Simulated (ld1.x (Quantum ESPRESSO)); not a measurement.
# Pseudopotential generation for cobalt: PAW, PBEsol

Do these settings give a usable potential? It is generated, then checked for transferability, scattering, ghosts and hardness.

The numbers are computed with ld1.x (Quantum ESPRESSO) 7.5 (PBEsol, scalar-relativistic, spin-unpolarised reference atom).

15 further runs of the same task are left out: 3 that didn't finish, 12 set aside as unsound or not needed.

**1. The design**

The settings as typed:

* element: cobalt (Co, Z = 27)
* type: PAW
* frozen core: [Ne]
* valence charge: 17
* reference configuration: 3s2 3p6 3d7 4s2 4p0
* partial waves: 3s (bound): rcut 1.05, rcutus 1.20 bohr; 4s (bound): rcut 1.05, rcutus 1.20 bohr; 3p (bound): rcut 1.15, rcutus 1.20 bohr; 4p (bound, empty): rcut 1.15, rcutus 1.20 bohr; 3d (bound): rcut 0.70, rcutus 0.85 bohr; 3d channel at 1.6 Ry: rcut 0.70, rcutus 0.85 bohr
* local potential: all-electron potential smoothed inside 1.10 bohr (lloc = -1)
* core correction: Bessel-smoothed model core inside 0.60 bohr
* augmentation charge: BG, radius 0.50 bohr

The nodes and maxima of the atom's own shells, from an earlier all-electron run, set the scale for the radii.

All-electron outer shells of the reference configuration (PBEsol, scalar-relativistic, ld1.x):

```
shell  level (eV)  outermost node (bohr)  outermost maximum (bohr)
   2s     -898.08                   0.08                      0.21
   2p     -769.45                      –                      0.17
   3s     -102.14                   0.31                      0.66
   3p      -65.51                   0.28                      0.68
   3d       -8.23                      –                      0.66
   4s       -5.49                   0.96                      2.32
   4p       -1.25                   1.05                      3.21
```

**2. The generation run**

File Co.in:

```
 &input
   title='Co', zed=27., rel=1, dft='PBESOL', iswitch=3,
   config='[Ar] 3d7 4s2 4p0',
   nld=3, rlderiv=1.30, eminld=-10.0, emaxld=5.0, deld=0.04
 /
 &inputp
   pseudotype=3, lpaw=.true., tm=.true., lloc=-1, rcloc=1.10,
   nlcc=.true., new_core_ps=.true., rcore=0.60,
   which_augfun='BG', rmatch_augfun=0.50,
   file_pseudopw='Co.UPF', file_wfcaegen='ae.wfc', file_wfcncgen='nc.wfc', file_beta='beta', file_chi='chi', file_wfcusgen='us.wfc'
 /
6
3S  1  0   2.00   0.00  1.05  1.20  0.0
4S  2  0   2.00   0.00  1.05  1.20  0.0
3P  2  1   6.00   0.00  1.15  1.20  0.0
4P  3  1   0.00   0.00  1.15  1.20  0.0
3D  3  2   7.00   0.00  0.70  0.85  0.0
3D  3  2   0.00   1.60  0.70  0.85  0.0
 &test
   configts(1)='3s2 3p6 3d7 4s2 4p0'
 /
```

The run is started by

```
$ ld1.x < Co.in > Co.out
```

What the program wrote to Co.out (without the banner and most projector matrices):

```text
     Program LD1 v.7.5
     --------------------------- All-electron run ----------------------------

     Co
     scalar relativistic calculation

     atomic number is 27.00
     dft =PBESOL   lsd =0 sic =0 latt =0  beta=0.20 tr2=1.0E-14
     Exchange-correlation= PBESOL
                           (   1   4  10   8   0   0   0)
     mesh =1193 r(mesh) =  99.89935 a.u. xmin = -7.00 dx = 0.01250
     1 Ry =  13.60569312 eV, c = 137.03599908

     n l     nl                  e(Ry)          e(Ha)          e(eV)
     1 0     1S 1( 2.00)      -557.5279      -278.7639     -7585.5535
     2 0     2S 1( 2.00)       -66.0073       -33.0036      -898.0745
     2 1     2P 1( 6.00)       -56.5538       -28.2769      -769.4538
     3 0     3S 1( 2.00)        -7.5070        -3.7535      -102.1374
     3 1     3P 1( 6.00)        -4.8149        -2.4075       -65.5103
     3 2     3D 1( 7.00)        -0.6049        -0.3024        -8.2295
     4 0     4S 1( 2.00)        -0.4034        -0.2017        -5.4889
     4 1     4P 1( 0.00)        -0.0917        -0.0458        -1.2473

     final scf error:  1.3E-15 reached in  29 iterations

     Etot =   -2783.805460 Ry,   -1391.902730 Ha,  -37875.602796 eV

     Ekin =    2819.428734 Ry,    1409.714367 Ha,   38360.282133 eV
     Encl =   -6671.587230 Ry,   -3335.793615 Ha,  -90771.568499 eV
     Eh   =    1184.439232 Ry,     592.219616 Ha,   16115.116720 eV
     Exc  =    -116.086195 Ry,     -58.043098 Ha,   -1579.433151 eV

     normalization and overlap integrals

     s(1S/1S) =  1.000000  <r> =   0.0562  <r2> =    0.0043  r(max) =   0.0366
     s(2S/2S) =  1.000000  <r> =   0.2557  <r2> =    0.0772  r(max) =   0.2131
     s(2P/2P) =  1.000000  <r> =   0.2251  <r2> =    0.0622  r(max) =   0.1723
     s(3S/3S) =  1.000000  <r> =   0.7743  <r2> =    0.6927  r(max) =   0.6648
     s(3P/3P) =  1.000000  <r> =   0.8165  <r2> =    0.7877  r(max) =   0.6816
     s(3D/3D) =  1.000000  <r> =   1.0715  <r2> =    1.5579  r(max) =   0.6648
     s(4S/4S) =  1.000000  <r> =   2.8807  <r2> =    9.6862  r(max) =   2.3202
     s(4P/4P) =  1.000000  <r> =   4.3669  <r2> =   23.2167  r(max) =   3.2113

     ------------------------ End of All-electron run ------------------------

     --------------------- Generating PAW atomic setup --------------------

      Generating local potential from pseudized AE potential:
      Matching radius rcloc =   1.1000

      Local pseudo, rcloc= 1.110 Estimated cut-off energy=    20.18 Ry

      Computing core charge for nlcc:

       r > 0.60 : true rho core
      Core charge pseudized with two Bessel functions
      Integrated core pseudo-charge :   1.90
      Wfc-us  3S rcutus= 1.196  Estimated cut-off energy=    37.18 Ry
      Wfc-us  4S rcutus= 1.196  Estimated cut-off energy=    74.33 Ry
      Wfc-us  3P rcutus= 1.196  Estimated cut-off energy=    57.79 Ry
      Wfc-us  4P rcutus= 1.196  Estimated cut-off energy=   102.17 Ry
      Wfc-us  3D rcutus= 0.843  Estimated cut-off energy=   158.32 Ry
      Wfc-us  3D rcutus= 0.843  Estimated cut-off energy=   165.79 Ry

     Required augmentation: BG   radius:    0.500000
     Message from routine us2paw:
     WARNING: using Bloechl style augmentation functions is not a good idea, as analytical overlap are not implemented in pwscf: use BESSEL or GAUSS instead.
     Message from routine us2paw:
     WARNING: using Bloechl style augmentation functions is not a good idea, as analytical overlap are not implemented in pwscf: use BESSEL or GAUSS instead.
     Message from routine us2paw:
     WARNING: using Bloechl style augmentation functions is not a good idea, as analytical overlap are not implemented in pwscf: use BESSEL or GAUSS instead.
     Message from routine us2paw:
     WARNING: using Bloechl style augmentation functions is not a good idea, as analytical overlap are not implemented in pwscf: use BESSEL or GAUSS instead.
     [... 1 repeated line left out ...]
     WARNING: using Bloechl style augmentation functions is not a good idea, as analytical overlap are not implemented in pwscf: use BESSEL or GAUSS instead.
     [... 1 repeated line left out ...]
     WARNING: using Bloechl style augmentation functions is not a good idea, as analytical overlap are not implemented in pwscf: use BESSEL or GAUSS instead.
     [... 1 repeated line left out ...]
     WARNING: using Bloechl style augmentation functions is not a good idea, as analytical overlap are not implemented in pwscf: use BESSEL or GAUSS instead.
     [... 1 repeated line left out ...]
     WARNING: using Bloechl style augmentation functions is not a good idea, as analytical overlap are not implemented in pwscf: use BESSEL or GAUSS instead.
     [... 1 repeated line left out ...]
     WARNING: using Bloechl style augmentation functions is not a good idea, as analytical overlap are not implemented in pwscf: use BESSEL or GAUSS instead.
     [... 1 repeated line left out ...]
     WARNING: using Bloechl style augmentation functions is not a good idea, as analytical overlap are not implemented in pwscf: use BESSEL or GAUSS instead.
     [... 1 repeated line left out ...]
     WARNING: using Bloechl style augmentation functions is not a good idea, as analytical overlap are not implemented in pwscf: use BESSEL or GAUSS instead.
     [... 1 repeated line left out ...]
     WARNING: using Bloechl style augmentation functions is not a good idea, as analytical overlap are not implemented in pwscf: use BESSEL or GAUSS instead.
     [... 1 repeated line left out ...]
     WARNING: using Bloechl style augmentation functions is not a good idea, as analytical overlap are not implemented in pwscf: use BESSEL or GAUSS instead.
     [... 1 repeated line left out ...]
     WARNING: using Bloechl style augmentation functions is not a good idea, as analytical overlap are not implemented in pwscf: use BESSEL or GAUSS instead.
     [... 1 repeated line left out ...]
     WARNING: using Bloechl style augmentation functions is not a good idea, as analytical overlap are not implemented in pwscf: use BESSEL or GAUSS instead.
     [... 1 repeated line left out ...]
     WARNING: using Bloechl style augmentation functions is not a good idea, as analytical overlap are not implemented in pwscf: use BESSEL or GAUSS instead.
     [... 1 repeated line left out ...]
     WARNING: using Bloechl style augmentation functions is not a good idea, as analytical overlap are not implemented in pwscf: use BESSEL or GAUSS instead.
     [... 1 repeated line left out ...]
     WARNING: using Bloechl style augmentation functions is not a good idea, as analytical overlap are not implemented in pwscf: use BESSEL or GAUSS instead.
     [... 1 repeated line left out ...]
     WARNING: using Bloechl style augmentation functions is not a good idea, as analytical overlap are not implemented in pwscf: use BESSEL or GAUSS instead.
     [... 1 repeated line left out ...]
     WARNING: using Bloechl style augmentation functions is not a good idea, as analytical overlap are not implemented in pwscf: use BESSEL or GAUSS instead.
     [... 1 repeated line left out ...]
     WARNING: using Bloechl style augmentation functions is not a good idea, as analytical overlap are not implemented in pwscf: use BESSEL or GAUSS instead.
     [... 1 repeated line left out ...]
     WARNING: using Bloechl style augmentation functions is not a good idea, as analytical overlap are not implemented in pwscf: use BESSEL or GAUSS instead.
     [... 1 repeated line left out ...]
     WARNING: using Bloechl style augmentation functions is not a good idea, as analytical overlap are not implemented in pwscf: use BESSEL or GAUSS instead.
     [... 1 repeated line left out ...]
     WARNING: using Bloechl style augmentation functions is not a good idea, as analytical overlap are not implemented in pwscf: use BESSEL or GAUSS instead.
     [... 1 repeated line left out ...]
     WARNING: using Bloechl style augmentation functions is not a good idea, as analytical overlap are not implemented in pwscf: use BESSEL or GAUSS instead.
     [... 1 repeated line left out ...]
     WARNING: using Bloechl style augmentation functions is not a good idea, as analytical overlap are not implemented in pwscf: use BESSEL or GAUSS instead.
     Gaussians generated with zeta:   123.765625

     Estimated PAW energy = -373.599375 Ryd

     The PAW screened D coefficients
     8.77380     3.28808     0.00000     0.00000     0.00000     0.00000
     3.28808     1.03860     0.00000     0.00000     0.00000     0.00000
     0.00000     0.00000    -1.26719     0.00454     0.00000     0.00000
     0.00000     0.00000     0.00454    -0.02345     0.00000     0.00000
     0.00000     0.00000     0.00000     0.00000    -3.47073    -2.67114
     0.00000     0.00000     0.00000     0.00000    -2.67114    -2.04476

     The PAW descreened D coefficients (US)
    -3.43610    -2.21856     0.00000     0.00000     0.00000     0.00000
    -2.21856    -1.16208     0.00000     0.00000     0.00000     0.00000
     0.00000     0.00000     2.63215    -0.43812     0.00000     0.00000
     0.00000     0.00000    -0.43812    -0.30767     0.00000     0.00000
     0.00000     0.00000     0.00000     0.00000    -0.86579    -0.44383
     0.00000     0.00000     0.00000     0.00000    -0.44383    -0.14810

     ------------------- End of pseudopotential generation -------------------

     [... the all-electron block is printed once more ...]


     Computing logarithmic derivative in   1.29749
     Computing logarithmic derivative in   1.29749
     Computing the partial wave expansion
     R is outside the sphere for l=    0 j= 0.00
     R is outside the sphere for l=    0 j= 0.00
     R is outside the sphere for l=    1 j= 0.00
     R is outside the sphere for l=    1 j= 0.00
     R is outside the sphere for l=    2 j= 0.00
     R is outside the sphere for l=    2 j= 0.00

     ---------------------- Testing the pseudopotential ----------------------

     Co
     scalar relativistic calculation

     atomic number is 27.00   valence charge is 17.00
     dft = SLA  PW   PSX  PSC   lsd =0 sic =0 latt =0  beta=0.20 tr2=1.0E-14
     mesh =1193 r(mesh) =  99.89935 xmin = -7.00 dx = 0.01250

     n l     nl             e AE (Ry)        e PS (Ry)    De AE-PS (Ry)
     1 0     3S   1( 2.00)       -7.50696       -7.50699        0.00003
     2 1     3P   1( 6.00)       -4.81492       -4.81485       -0.00007
     3 2     3D   1( 7.00)       -0.60486       -0.60481       -0.00005
     2 0     4S   1( 2.00)       -0.40343       -0.40343       -0.00000
     3 1     4P   1( 0.00)       -0.09167       -0.09166       -0.00001

     eps = 6.6E-15  iter =  9

     Etot =   -2783.805460 Ry,   -1391.902730 Ha,  -37875.602796 eV
     Etotps =  -373.599405 Ry,    -186.799703 Ha,   -5083.078860 eV

     Ekin =     327.822724 Ry,     163.911362 Ha,    4460.255387 eV
     Encl =    -836.470285 Ry,    -418.235143 Ha,  -11380.758010 eV
     Ehrt =     251.134597 Ry,     125.567299 Ha,    3416.860260 eV
     Ecxc =    -116.086441 Ry,     -58.043221 Ha,   -1579.436497 eV
     (Ecc =      -5.013996 Ry,      -2.506998 Ha,     -68.218885 eV)

     ---------------------- End of pseudopotential test ----------------------
```

Wall time 1.4 s (1 thread of Neoverse-V2, shared host). (Generation and the later configuration tests together.)

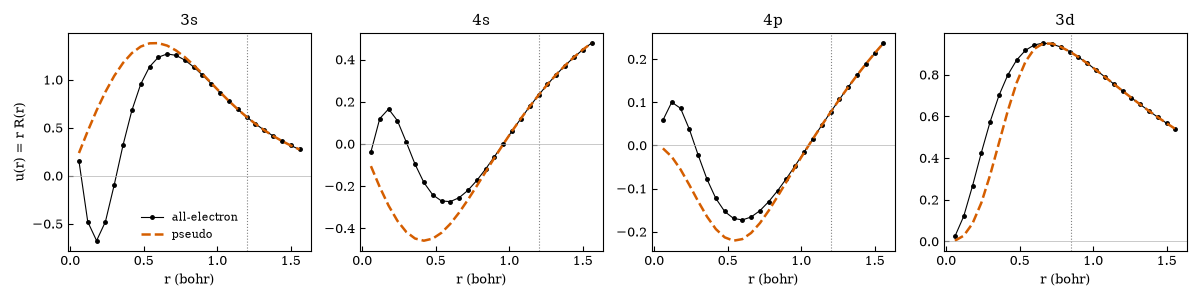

Bound waves of the atom and their pseudo partners (3s, 4s, 4p, 3d), with the matching radii dotted. The curves join 26 sampled radii, too few to resolve the innermost nodes.

**3. Transferability test**

File Co.test.in:

```
 &input
   title='Co', zed=27., rel=1, dft='PBESOL', iswitch=2,
   config='[Ar] 3d7 4s2 4p0'
 /
 &test
   file_pseudo='Co.UPF', nconf=8,
   configts(1)='3s2 3p6 3d7 4s2 4p0',
   configts(2)='3s2 3p6 3d7 4s1 4p0',
   configts(3)='3s2 3p6 3d7 4s0 4p0',
   configts(4)='3s2 3p6 3d6 4s0 4p0',
   configts(5)='3s2 3p5 3d7 4s2 4p0',
   configts(6)='3s2 3p6 3d7 4s0 4p1',
   configts(7)='3s2 3p6 3d6 4s2 4p1',
   configts(8)='3s1 3p6 3d7 4s2 4p0'
 /
```

The run is started by

```
$ ld1.x < Co.test.in > Co.test.out
```

Co.test.out, the pseudopotential blocks:

```text
     ---------------------- Testing the pseudopotential ----------------------

     Co
     scalar relativistic calculation

     atomic number is 27.00   valence charge is 17.00
     dft =SLA  PW   PSX  PSC   lsd =0 sic =0 latt =0  beta=0.20 tr2=1.0E-14
     mesh =1193 r(mesh) =  99.89935 xmin = -7.00 dx = 0.01250

     n l     nl             e AE (Ry)        e PS (Ry)    De AE-PS (Ry)
     1 0     3S   1( 2.00)       -7.50696       -7.50699        0.00003
     2 1     3P   1( 6.00)       -4.81492       -4.81485       -0.00007
     3 2     3D   1( 7.00)       -0.60486       -0.60481       -0.00005
     2 0     4S   1( 2.00)       -0.40343       -0.40343       -0.00000
     3 1     4P   1( 0.00)       -0.09167       -0.09166       -0.00001

     eps = 6.2E-15  iter =  9

     Etot =   -2783.805460 Ry,   -1391.902730 Ha,  -37875.602796 eV
     Etotps =  -373.599405 Ry,    -186.799703 Ha,   -5083.078859 eV

     Ekin =     327.822724 Ry,     163.911362 Ha,    4460.255388 eV
     Encl =    -836.470285 Ry,    -418.235143 Ha,  -11380.758010 eV
     Ehrt =     251.134597 Ry,     125.567299 Ha,    3416.860260 eV
     Ecxc =    -116.086441 Ry,     -58.043221 Ha,   -1579.436497 eV
     (Ecc =      -5.013996 Ry,      -2.506998 Ha,     -68.218885 eV)

     ---------------------- End of pseudopotential test ----------------------

     ---------------------- Testing the pseudopotential ----------------------

     Co
     [...]
     n l     nl             e AE (Ry)        e PS (Ry)    De AE-PS (Ry)
     1 0     3S   1( 2.00)       -8.15564       -8.15014       -0.00549  !
     2 1     3P   1( 6.00)       -5.46461       -5.46646        0.00185
     3 2     3D   1( 7.00)       -1.24860       -1.24966        0.00106
     2 0     4S   1( 1.00)       -0.93769       -0.93654       -0.00115
     3 1     4P   1( 0.00)       -0.54515       -0.54494       -0.00020

     eps = 9.4E-15  iter = 21

     Etot =   -2783.140642 Ry,   -1391.570321 Ha,  -37866.557492 eV
     Etotps =  -372.934912 Ry,    -186.467456 Ha,   -5074.037970 eV
     dEtot_ae =       0.664818 Ry
     dEtot_ps =       0.664493 Ry,   Delta E=       0.000324 Ry

     [...]
     ---------------------- End of pseudopotential test ----------------------

     ---------------------- Testing the pseudopotential ----------------------

     Co
     [...]
     n l     nl             e AE (Ry)        e PS (Ry)    De AE-PS (Ry)
     1 0     3S   1( 2.00)       -8.90546       -8.89255       -0.01291  !
     2 1     3P   1( 6.00)       -6.21507       -6.21835        0.00328
     3 2     3D   1( 7.00)       -1.98701       -1.98834        0.00133
     2 0     4S   1( 0.00)       -1.52376       -1.51995       -0.00381
     3 1     4P   1( 0.00)       -1.06215       -1.06059       -0.00156

     eps = 2.0E-15  iter = 21

     Etot =   -2781.913433 Ry,   -1390.956717 Ha,  -37849.860468 eV
     Etotps =  -371.709853 Ry,    -185.854927 Ha,   -5057.370192 eV
     dEtot_ae =       1.892026 Ry
     dEtot_ps =       1.889552 Ry,   Delta E=       0.002474 Ry

     [...]
     ---------------------- End of pseudopotential test ----------------------

     ---------------------- Testing the pseudopotential ----------------------

     Co
     [...]
     n l     nl             e AE (Ry)        e PS (Ry)    De AE-PS (Ry)
     1 0     3S   1( 2.00)      -10.32140      -10.31368       -0.00772  !
     2 1     3P   1( 6.00)       -7.61363       -7.61648        0.00285
     3 2     3D   1( 6.00)       -3.31702       -3.31901        0.00199
     2 0     4S   1( 0.00)       -2.36080       -2.35756       -0.00324
     3 1     4P   1( 0.00)       -1.80280       -1.80210       -0.00069

     eps = 3.7E-15  iter = 23

     Etot =   -2779.279464 Ry,   -1389.639732 Ha,  -37814.023495 eV
     Etotps =  -369.074029 Ry,    -184.537015 Ha,   -5021.507980 eV
     dEtot_ae =       4.525995 Ry
     dEtot_ps =       4.525376 Ry,   Delta E=       0.000619 Ry

     [...]
     ---------------------- End of pseudopotential test ----------------------
```

4 tests gave no usable energy difference (3s2 3p5 3d7 4s2 4p0; 3s2 3p6 3d7 4s0 4p1; 3s2 3p6 3d6 4s2 4p1; 3s1 3p6 3d7 4s2 4p0); the test run stopped with "negative rho".

Energies count from the reference configuration 3s2 3p6 3d7 4s2 4p0; the error is all-electron less pseudo.

| valence configuration | charge | ΔE all-electron (eV) | error AE − PS (meV) |
| --- | --- | --- | --- |
| 3s2 3p6 3d7 4s1 4p0 | +1 | 9.045 | +4.4 |
| 3s2 3p6 3d7 4s0 4p0 | +2 | 25.742 | +34 |
| 3s2 3p6 3d6 4s0 4p0 | +3 | 61.579 | +8.4 |

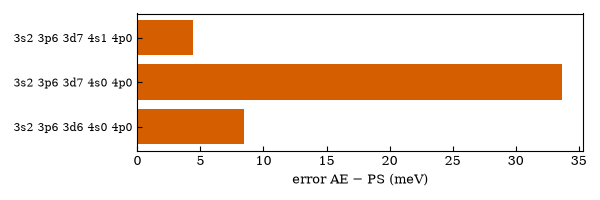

Error of the potential in each test configuration.

**4. Scattering by logarithmic derivatives**

Taken from the files of the generation run. The phase is arctan(r·u′/u) with u = r·R, unwrapped, with energies in Ry. A pole is an energy at which the radial function vanishes at the test radius. The pseudo phase is shifted by a multiple of π to meet the all-electron one at the reference energy. Levels narrower than the energy grid can be missing from the poles. Left out: p, where the overlap operator is not positive , so their phases aren't trusted. The last column is the largest difference on the grid between −1 and +1 Ry.

```tsv
channel	radius (bohr)	reference (Ry)	poles AE	poles PS	window around the reference with phases within 0.05 rad (Ry)	largest difference near zero (rad)
s	1.30	-0.40	-6.12	-6.12	the whole range	0.000
d	1.30	-0.60	1.46	1.46	the whole range	0.000
```

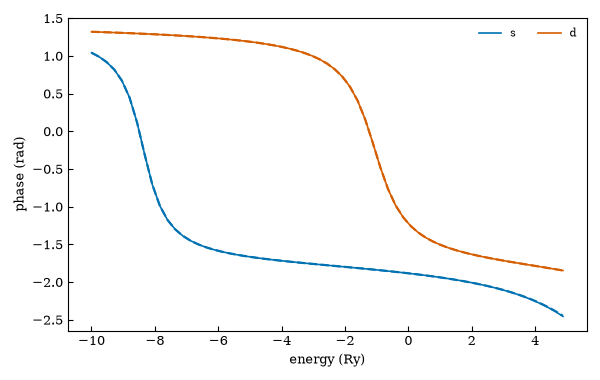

Phases by channel: all-electron solid, pseudo dashed.

**5. Cutoff and ghost test in a Bessel basis**

A separate test, outside the generator: the pseudo-atom's Hamiltonian at the reference potential is diagonalised in spherical Bessel functions j_l(qr) that vanish at 20 bohr, with q² up to the cutoff.

No cutoffs are read. The overlap operator is not positive in p (lowest eigenvalue -0.010), so the test is not defined there. The ghost test is not conclusive.

**6. What came out**

```
                                                quantity                                                value
                                                 cutoffs                                       not determined
                                            bound ghosts                                       not determined
                            largest test error (AE − PS)  +34 meV, for 3s2 3p6 3d7 4s0 4p0 (4 tests unsolved)
largest phase difference near zero energy, channels read                                            0.000 rad
         lowest eigenvalue of the overlap (Bessel basis)                                           -0.010 (p)
```

What this shows: The overlap operator is not positive definite in p, so a plane-wave run would break down once the basis is large enough. By total energies transferability is fair where solved: the largest error is 34 meV on 25.7 eV, for 3s2 3p6 3d7 4s0 4p0. The test run broke off, so later configurations gave nothing; the verdict rests on few tests. No cutoffs are read. Ghosts could not be judged. Near zero energy the phases of the channels with partial waves that could be evaluated agree within 0.001 rad.
